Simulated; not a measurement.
# Kohn anomalies in Ru-Cu-Ru stack of (111) layers

Wanted: frequencies of Ru-Cu-Ru stack of (111) layers solved wavevector by wavevector at several smearings. The first relaxation steps of the session are not shown, so no cell shown is the starting entry, unless a step says so.

Main program and level: unnamed code; DFT PBEsol, scalar-relativistic, plane waves, PAW.

## Step 1: The cell after earlier relaxation steps

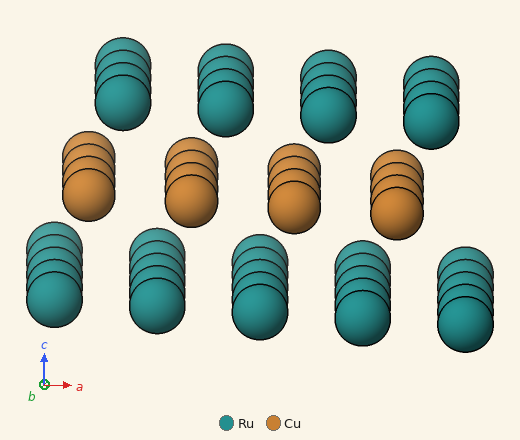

Start, viewed nearly edge on; ruthenium teal, copper orange. 4×4×1 cells are drawn. Some periodic images of atoms are drawn too.

The cell holds 3 atoms: 2 Ru and 1 Cu. Cell: a = 2.559 Å, b = 2.559 Å, c = 32.137 Å, α = 90.0°, β = 90.0°, γ = 120.0°. Vacuum lies along c.

## Step 2: Relaxing tightly for phonons

Phonons are second derivatives about the minimum, so the remaining forces must be small: the thresholds are tightened. Earlier relaxation steps are not shown.

input.yaml reads:

```yaml
crystal:
  lattice:
    - [2.5590802573, 0.0, 0.0]
    - [-1.2795401286, 2.2162285131, 0.0]
    - [0.0, 0.0, 32.1369381666]
  atoms:
    - { symbol: Ru, position: [0.0, 0.0, 0.1695743421] }
    - { symbol: Cu, position: [0.3333333333, 0.6666666667, 0.2359974357] }
    - { symbol: Ru, position: [0.6666666667, 0.3333333333, 0.3024205294] }
  periodic: [true, true, false]
kpoints:
  mp_grid: { grid: [12, 12, 1] }
hamiltonian:
  xc: pbesol
scf:
  occupations: { method: methfessel_paxton, width: 0.2 }
output:
  forces: true
  stress: true
  eigenvalues: true
  write_density: true
  write_potential: true
  elf: true
  volumetric_format: npy
relax:
  adjacent_minimum: "off"
  f_tol: 0.001
  max_steps: 60
  cell: { stress_2d_tol: 0.002 }
```

Started as:

```console
> dft run input.yaml --threads 4 --pin off --max-ram 8192MiB --backend cpu --events-out ev --progress --plain --runs-dir out
```

Numbers of over 12 decimals in the logs are rounded to 6 here.

What it wrote:

```text
[the first part of the log is left out]
  E_paw        = -8423.083750  (= ΣΔE_a)
  E_vpaw       = -889.878945  (= ΣTr[D̂ρ^β])
  E_aug_tail   = -0.000146  (compensation charges beyond the density's cutoff)
  E_ewald      = 118052.343589
  E_core_change = 0.712794  (= ΣΔE_core)
  E_smearing   = -0.000559  (= −TS)
  E_closure    = -0.000000  (closes the sum)
  Σ components = -18218.790463   (vs F -18218.790463, Δ=0.00e0)
--- Forces (eV/Å), atoms counted from 1 ---
  atom   1  Ru     0.00000000     0.00000000     0.00000569
  atom   2  Cu     0.00000000     0.00000000     0.00000000
  atom   3  Ru    -0.00000000    -0.00000000    -0.00000569
  max |Σ_I F_I| component: 2.31e-18 eV/Å
--- 2D stress c σ (N/m, compression-positive) ---
       -0.000576       0.000000       0.000000
        0.000000      -0.000576      -0.000000
        0.000000      -0.000000      -0.000000
  P = ½ c Tr σ = -0.0006 N/m
--- Band table (eV; the first three rows and the last of 19) ---
  k-point 0: bands = ["-118.1036", "-78.1730", "-78.1718", "-75.7219", "-75.5227", "-75.5227", "-48.1629", "-48.1586", "-47.5005", "-47.5005", "-47.5004", "-47.5004", "-13.7622", "-11.6681", "-11.2582", "-8.8774", "-8.6615", "-8.6615", "-8.4363", "-8.2953", "-8.2953", "-7.5010", "-7.5010", "-7.2130", "-7.2130", "-6.2106", "-5.0244", "-4.5777", "-4.5777", "-4.4216", "-4.4216"]
  k-point 1: bands = ["-118.1030", "-78.1593", "-78.1582", "-75.7213", "-75.5281", "-75.5241", "-48.1502", "-48.1462", "-47.5873", "-47.5873", "-47.5204", "-47.5203", "-13.5386", "-11.3624", "-11.0103", "-8.8628", "-8.8216", "-8.6684", "-8.5843", "-8.2632", "-8.0269", "-7.6771", "-7.3025", "-7.2513", "-7.0251", "-6.4657", "-5.9238", "-4.6405", "-4.4840", "-4.3452", "-3.4463"]
  k-point 2: bands = ["-118.1013", "-78.1218", "-78.1209", "-75.7197", "-75.5427", "-75.5278", "-48.1154", "-48.1122", "-47.8214", "-47.8212", "-47.5746", "-47.5744", "-12.9223", "-10.6561", "-10.4235", "-9.2030", "-8.9591", "-8.7361", "-8.3826", "-8.2341", "-8.0952", "-7.8640", "-7.2700", "-6.8934", "-6.7662", "-6.5317", "-6.4012", "-4.8168", "-4.6411", "-3.8203", "-2.1726"]
  k-point 18: bands = ["-118.0936", "-77.9394", "-77.9394", "-75.7123", "-75.5790", "-75.5790", "-48.3730", "-48.3720", "-48.3698", "-48.3698", "-47.9470", "-47.9470", "-9.9859", "-9.8419", "-9.8419", "-9.3540", "-9.3540", "-8.4454", "-7.7558", "-7.7199", "-7.7043", "-7.7043", "-7.1855", "-7.1855", "-6.7160", "-5.4520", "-5.4520", "-0.0171", "-0.0171", "1.3374", "3.7849"]
--- Relaxed structure (5 steps of the walk, 5 accepted, 1 SCFs on fresh bases) ---
  F+E_penalty+E_count = -18218.79046305 eV   max|allowed force component| = 5.695e-6 eV/Å   (the final SCF, on the basis selected at the relaxed cell)
  cell:  # Å, volume = 182.6153 Å³
    - [2.561539, -2.8895268486059994e-11, 0]
    - [-1.280770, 2.218358, 0]
    - [0, 0, 32.1369381666]
  atoms:
    - { symbol: Ru, position: [2.246898277884246e-19, 0, 0.169784] }
    - { symbol: Cu, position: [0.333333, 0.666667, 0.235997] }
    - { symbol: Ru, position: [0.666667, 0.333333, 0.302211] }
```

Elapsed: 13 s, on 4 threads of Arm Neoverse V2, shared host; peak memory 0.55 GiB.

Relaxation path:

```
step  energy less that of the first step (eV)  largest force component (eV/Å)  volume (Å³)
   1                                   0.0000                          0.0336       182.26
   2                                  -0.0003                          0.0103       182.54
   3                                  -0.0003                          0.0012       182.60
   4                                  -0.0003                          0.0002       182.62
   5                                  -0.0003                          0.0000       182.62
   6                                  -0.0003                          0.0000       182.62
```

The log counts 1 steps on a newly chosen plane-wave basis, not all of them marked here; energy and pressure can jump at such steps.

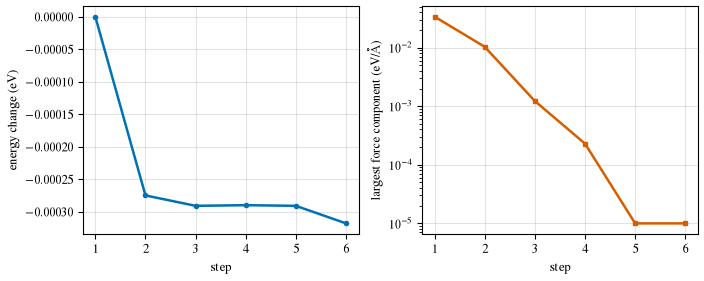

Energy and largest force along the relaxation.

```
cell as run  before  after  change
      a (Å)   2.559  2.562  +0.1 %
      b (Å)   2.559  2.562  +0.1 %
```

Final coordinates:

```cif
data_structure
_symmetry_space_group_name_H-M 'P 1'
_symmetry_Int_Tables_number 1
_cell_length_a 2.5615
_cell_length_b 2.5615
_cell_length_c 32.1369
_cell_angle_alpha 90.000
_cell_angle_beta 90.000
_cell_angle_gamma 120.000
_cell_volume 182.62
loop_
_atom_site_label
_atom_site_type_symbol
_atom_site_fract_x
_atom_site_fract_y
_atom_site_fract_z
_atom_site_occupancy
Ru1 Ru 0.00000 0.00000 0.16978 1
Cu2 Cu 0.33333 0.66667 0.23600 1
Ru3 Ru 0.66667 0.33333 0.30221 1
```

This step gave:

```
metallic on mesh  : yes
gap on the k-mesh : 0 eV
```

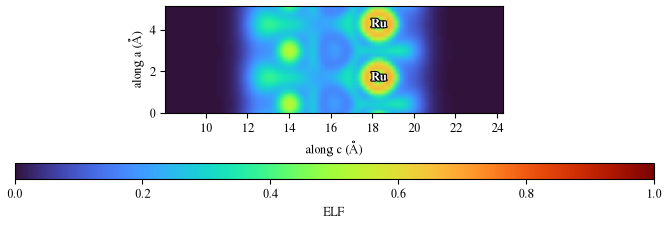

ELF in the ca plane at fractional y = 0.333, with atoms of Ru within 0.2 Å of it. It is the smooth field of the valence electrons, not physical close to the nuclei. The far vacuum is left out of the map.

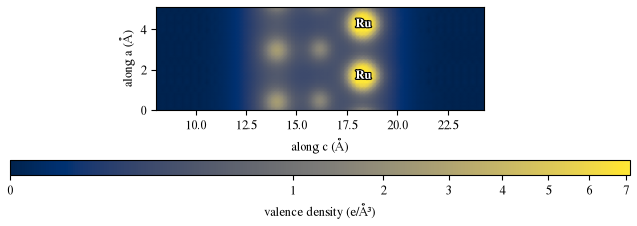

Valence density in the ca plane at fractional y = 0.333, with atoms of Ru within 0.2 Å of it. It is the smooth field of the valence electrons, not physical close to the nuclei. The colour scale is stretched toward low values. The far vacuum is left out of the map.

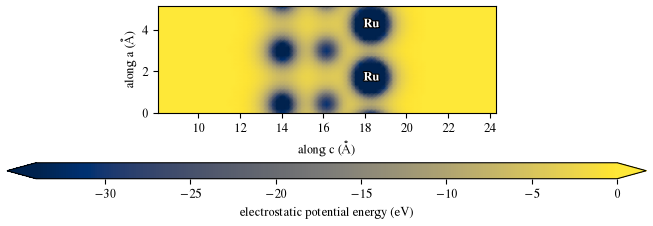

Electrostatic potential energy in the ca plane at fractional y = 0.333, with atoms of Ru within 0.2 Å of it. With pseudopotentials it is smooth inside the atoms' cores, unlike the true potential. The far vacuum is left out of the map.

## Step 3: Phonons along a line: Fermi–Dirac smearing of 0.1 eV

The smearing blurs the Fermi surface that screens the phonons; a Fermi–Dirac width is an electronic temperature.

input.yaml reads:

```yaml
crystal:
  lattice:
    - [2.5615391336, 0.0, 0.0]
    - [-1.2807695668, 2.2183579625, 0.0]
    - [0.0, 0.0, 32.1369381666]
  atoms:
    - { symbol: Ru, position: [0.0, 0.0, 0.1697836928] }
    - { symbol: Cu, position: [0.3333333333, 0.6666666667, 0.2359974357] }
    - { symbol: Ru, position: [0.6666666667, 0.3333333333, 0.3022111787] }
  periodic: [true, true, false]
kpoints:
  mp_grid: { grid: [18, 18, 1] }
hamiltonian:
  xc: pbesol
scf:
  occupations: { method: fermi_dirac, width: 0.1 }
output:
  eigenvalues: true
phonons:
  method: dfpt
  qpoints:
    - [0, 0, 0]
    - [0.166666667, 0.0, 0.0]
    - [0.333333333, 0.0, 0.0]
    - [0.5, 0.0, 0.0]
```

What it wrote:

```text
Warning: crystal.symmetry: narrowed to the stabiliser of the run's FFT grids — unitary ops 12 → 6. A phonons.method: dfpt run fills in the rows of the dynamical matrix that it does not solve by its symmetry operations, which is exact only for operations that map its FFT grids onto themselves: filled in by any other, the frequencies could depend on the order in which like atoms are typed, or, by more than the grids' own error, on where the crystal sits among the grids' points. Excluded: 6 operations. The run can therefore solve more perturbations, solve them on more k-points, or both, and cost more. [rest of the remark cut]
The run solves and reports these wavevectors of phonons.qpoints, in the list's order, at another value: [0.166666667, 0.0, 0.0] as [0.166667, 0.0, 0.0], [0.333333333, 0.0, 0.0] as [0.333333, 0.0, 0.0].
[...]
Crystal: 3 atoms, lattice volume = 182.615 Å³
Basis set: ecut = 420 eV, 3653 PW (Γ), exchange–correlation on 36×36×432 points (8 copies of the dense FFT grid, shifted against one another)
Bands: 31, of which v1, the nominal top of the filled ones, is band 26 counted from 1 (25 counted from 0)
Symmetry: 12 space group operations
k-points: 37 of 324 (irreducible under 6 space group operations, time reversal used)
[...]
SCF iter   1: F=—  HF=-18218.908405 eV  |F-HF|=—  |Δ(HF+E_count)|=         —  Δρ=8.86e-3  dr2=1.14e-1  ethr=1.77e-3  ⟨swp⟩=14.8  Hψ=9040  notcnv=0
[...]
SCF iter  13: F=-18218.884435 eV  HF=-18218.884435 eV  |F-HF|=1.49e-10  |Δ(HF+E_count)|=  3.02e-10  Δρ=2.59e-8  dr2=8.96e-13  ethr=1.00e-12  ⟨swp⟩=9.4  Hψ=6977  notcnv=0
SCF 1 converged in 13 iterations: F = -18218.884435 eV  dr2 = 8.96e-13
[...]
NSCF: frozen V_eff on 37 k-points
WARN: eigensolver did not converge (k=29): 1 band(s) unlocked after 2 eigensolves, warm-restarted (20 sweeps on the last) at ethr=2.49e-12 eV (storage-precision floor; scheduled 1.00e-12 eV) (lowest unlocked band 30, counted from 0; max residual 1.53e-5 eV among the unlocked bands, 1.53e-5 eV over every band; other slots of this pass that fall short are told together in one closing line; warning suppressed until the next SCF loop or pass starts)
WARN: eigensolver did not converge in 4 slots of this pass, the one above among them; of largest residual over every band (k=36): 1 band(s) unlocked (lowest unlocked band 30, counted from 0; max residual 1.13e-4 eV among the unlocked bands, 1.13e-4 eV over every band); of lowest unlocked band (k=29): band 30
[...]
DFPT response loops at q = (0, 0, 0) (fractional): preconditioner auto → none (partly filled bands, converged f_vac=0.739); β = 0.50; Broyden in place of MSR1
[...]
SCF converged after 13 iterations
Free energy (F): -18218.884435 eV
[...]
Internal energy: -18218.743164 eV  (E = F + TS)
E sigma→0 (E₀):  -18218.813800 eV
Entropy (-TS):   -0.141272 eV (-47.091 meV/atom)
Fermi energy:    -5.503808 eV
[...]
--- Band table (eV; the first three rows and the last of 37) ---
  k-point 0: bands = [... 22 lower, -7.6279, -7.3023, -7.3023, -6.2338, -5.0490, -4.6388, -4.6388, -4.4805, ... 1 higher]
  k-point 1: bands = [... 22 lower, -7.5163, -7.3441, -7.2273, -6.3634, -5.6062, -4.6669, -4.5225, -4.5088, ... 1 higher]
  k-point 2: bands = [... 22 lower, -7.3563, -7.1871, -6.9768, -6.6506, -6.3137, -4.7488, -4.5872, -4.2377, ... 1 higher]
  k-point 36: bands = [... 22 lower, -7.2278, -7.2278, -6.7466, -5.4855, -5.4855, -0.0469, -0.0469, 1.2960, ... 1 higher]
--- Phonons (Γ-DFPT): 6 representative perturbations + reference (Σ response iterations 34) ---
  ASR residual: 9.184e-4 → 0.000e0 eV/Å²; symmetrization residual: 4.944e-5 eV/Å²
  The last average, over the group as it would stand without the narrowing to the FFT grids, took up to 4.114e-6 eV/Å² of the zone centre's force constants
  ASR residual per site (eV/Å²): 9.10e-4 1.16e-4 9.18e-4
  Γ frequencies (cm⁻¹): 0.00 0.00 0.00 52.25 52.25 130.82 130.82 136.40 266.76
  non-analytic LO–TO correction: not included (Born effective charges unavailable; polar crystals: no LO–TO splitting at Γ)
--- Phonons (arbitrary-q DFPT): 4 explicit q-points ---
  q = [0, 0, 0] (of the zone-centre solve; hermiticity 7.82e-6, symmetrization 1.05e-12, taken by the last average 3.25e-7): -0.00 -0.00 0.00 52.25 52.25 130.82 130.82 136.40 266.76
  q = [0.166667, 0, 0] (6 solved perturbations in 1485 linear systems a pass and spin channel, the states on 324 of 324 k-point pairs; hermiticity 3.40e-6, symmetrization 1.27e-9, taken by the last average 8.15e-7): 44.98 67.03 83.24 108.70 142.53 154.85 159.64 183.43 261.57
[...]
sum rule: each row above includes the acoustic sum rule's correction from the zone centre's row sums; it moved no ω² by more than (1.57 cm⁻¹)²
```

Elapsed: 12 min, on 4 threads; peak memory 3.6 GiB.

Each wavevector solved by linear response. Table of frequency by |q| along the line; 7 of 9 lines:

| \|q\| along the line (Å⁻¹) | mode 1 (cm⁻¹) | mode 2 (cm⁻¹) | mode 3 (cm⁻¹) | mode 4 (cm⁻¹) | mode 5 (cm⁻¹) | mode 6 (cm⁻¹) | mode 7 (cm⁻¹) |
| --- | --- | --- | --- | --- | --- | --- | --- |
| 0.000 | 0 | 0 | 0 | 52.2 | 52.2 | 131 | 131 |
| 0.472 | 45.0 | 67.0 | 83.2 | 109 | 143 | 155 | 160 |
| 0.944 | 83 | 105 | 110 | 111 | 161 | 201 | 223 |
| 1.416 | 80.5 | 113 | 114 | 120 | 169 | 189 | 227 |

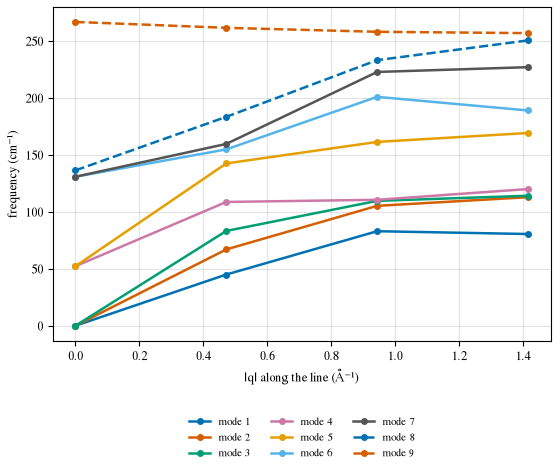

Frequency, plotted against |q| along the line.

## Step 4: Phonons along a line: Fermi–Dirac smearing of 0.25 eV

Each wavevector is solved by itself, so no interpolation smooths a dip of the branch.

Changes to input.yaml since step 3:

```diff
@@ -15,3 +15,3 @@
 scf:
-  occupations: { method: fermi_dirac, width: 0.1 }
+  occupations: { method: fermi_dirac, width: 0.25 }
 output:
```

Wider smearing eases the sum over k-points of a metal but moves the result away from its zero-temperature value.

What it wrote:

```text
[...]
band count auto-derived: 34 (N_el = 51.0; filled up to band 26; 31 by the electrons, moments and atoms)
[...]
Crystal: 3 atoms, lattice volume = 182.615 Å³
Basis set: ecut = 420 eV, 3653 PW (Γ), exchange–correlation on 36×36×432 points (8 copies of the dense FFT grid, shifted against one another)
Bands: 34, of which v1, the nominal top of the filled ones, is band 26 counted from 1 (25 counted from 0)
Symmetry: 12 space group operations
k-points: 37 of 324 (irreducible under 6 space group operations, time reversal used)
[...]
SCF iter   1: F=—  HF=-18219.268591 eV  |F-HF|=—  |Δ(HF+E_count)|=         —  Δρ=9.04e-3  dr2=1.04e-1  ethr=1.77e-3  ⟨swp⟩=15.2  Hψ=9993  notcnv=0  defer=2
[...]
SCF iter  13: F=-18219.249262 eV  HF=-18219.249262 eV  |F-HF|=1.46e-11  |Δ(HF+E_count)|=  3.42e-10  Δρ=6.68e-8  dr2=4.86e-12  ethr=1.00e-12  ⟨swp⟩=19.7  Hψ=10465  notcnv=0
SCF 1 converged in 13 iterations: F = -18219.249262 eV  dr2 = 4.86e-12
[...]
SCF converged after 13 iterations
Free energy (F): -18219.249262 eV
[...]
Internal energy: -18218.414720 eV  (E = F + TS)
E sigma→0 (E₀):  -18218.831991 eV
Entropy (-TS):   -0.834542 eV (-278.181 meV/atom)
Fermi energy:    -5.511703 eV
[...]
--- Band table (eV; the first three rows and the last of 37) ---
  k-point 0: bands = [... 22 lower, -7.6009, -7.2848, -7.2848, -6.2223, -5.0416, -4.6060, -4.6060, -4.4491, ... 4 higher]
  k-point 1: bands = [... 22 lower, -7.4892, -7.3287, -7.2081, -6.3492, -5.5895, -4.6342, -4.4930, -4.4775, ... 4 higher]
  k-point 2: bands = [... 22 lower, -7.3450, -7.1598, -6.9540, -6.6325, -6.2946, -4.7165, -4.5563, -4.2138, ... 4 higher]
  k-point 36: bands = [... 22 lower, -7.2185, -7.2185, -6.7425, -5.4632, -5.4632, -0.0474, -0.0474, 1.3008, ... 4 higher]
  ° read free of the cell's end (the report's vacuum.weakly_bound_levels)
[...]
ASR residual: 2.548e-3 → 0.000e0 eV/Å²; symmetrization residual: 6.195e-5 eV/Å²
[...]
ASR residual per site (eV/Å²): 2.55e-3 4.16e-4 2.54e-3
  Γ frequencies (cm⁻¹): 0.00 0.00 0.00 54.75 54.75 125.30 125.30 137.72 263.71
[...]
--- Phonons (arbitrary-q DFPT): 4 explicit q-points ---
[...]
```

It took 12 min on 4 threads; peak memory 3.9 GiB; 47 min of CPU time.

Each wavevector solved by linear response. The frequency by |q| along the line; 7 of 9 lines:

| \|q\| along the line (Å⁻¹) | mode 1 (cm⁻¹) | mode 2 (cm⁻¹) | mode 3 (cm⁻¹) | mode 4 (cm⁻¹) | mode 5 (cm⁻¹) | mode 6 (cm⁻¹) | mode 7 (cm⁻¹) |
| --- | --- | --- | --- | --- | --- | --- | --- |
| 0.000 | 0 | 0 | 0 | 54.8 | 54.8 | 125 | 125 |
| 0.472 | 44.0 | 69.3 | 90.9 | 108 | 139 | 155 | 161 |
| 0.944 | 80.0 | 107 | 108 | 117 | 158 | 201 | 224 |
| 1.416 | 85.4 | 108 | 113 | 117 | 166 | 194 | 232 |

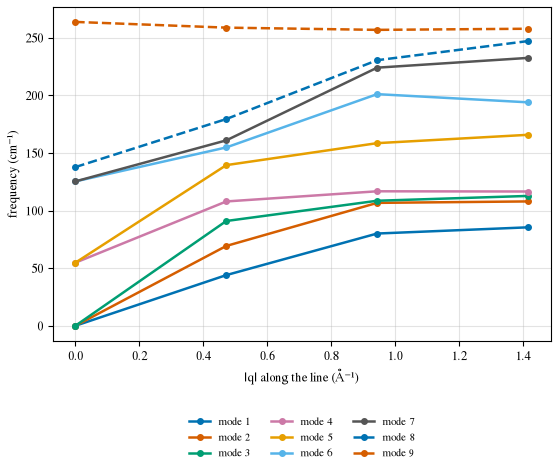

Frequency against |q| along the line.

Against step 3 (now smearing width 0.25 eV), the free energy moves by -121.6 meV an atom.

## Step 5: Smearing and the soft branch

Table of lowest frequency by |q| along the line:

| \|q\| along the line (Å⁻¹) | fermi dirac 0.1 eV, k 18x18x1 (cm⁻¹) | fermi dirac 0.25 eV, k 18x18x1 (cm⁻¹) |
| --- | --- | --- |
| 0.000 | 0 | 0 |
| 0.472 | 45.0 | 44.0 |
| 0.944 | 83 | 80.0 |
| 1.416 | 80.5 | 85.4 |

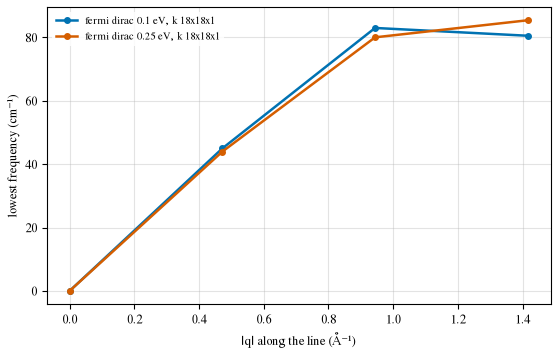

Lowest frequency, plotted against |q| along the line.

## Step 6: Summary of results

| Item | Value |
| --- | --- |
| phonon run of the rows without a label of their own | PBEsol, k 18×18×1 |
| lowest branch at the last solved point, Fermi–Dirac 0.1 eV | 80.5 cm⁻¹ at \|q\| = 1.42 Å⁻¹ |
| lowest branch at the last solved point, Fermi–Dirac 0.25 eV | 85.4 cm⁻¹ at \|q\| = 1.42 Å⁻¹ |

What this shows: No branch softens by more than 4 % of the top frequency as the smearing narrows, so no anomaly that hangs on the smearing shows at these points. The line holds 4 wavevectors, so a narrow dip between them would be missed. Between Fermi–Dirac 0.25 eV and Fermi–Dirac 0.1 eV the largest change, with modes counted by rank of frequency, is in mode 3 at |q| = 0.472 Å⁻¹, from 90.9 to 83.2 cm⁻¹. Where branches cross, a count by rank can hide a softening. At the narrowest width the k mesh may not resolve the Fermi surface, so part of the change can be mesh noise. The structure was built by hand as an ordered model, and its stability against other phases was not tested.

[Logs are printed without paths, hosts, clocks, repeated set-up lines and the standing remarks that a program may print on its own settings, such as how far it seeks lower states.]

[Hosts, paths, dates, database ids (printed as entryN), source tags and the programs' standing remarks are cut or masked in the printed files.]
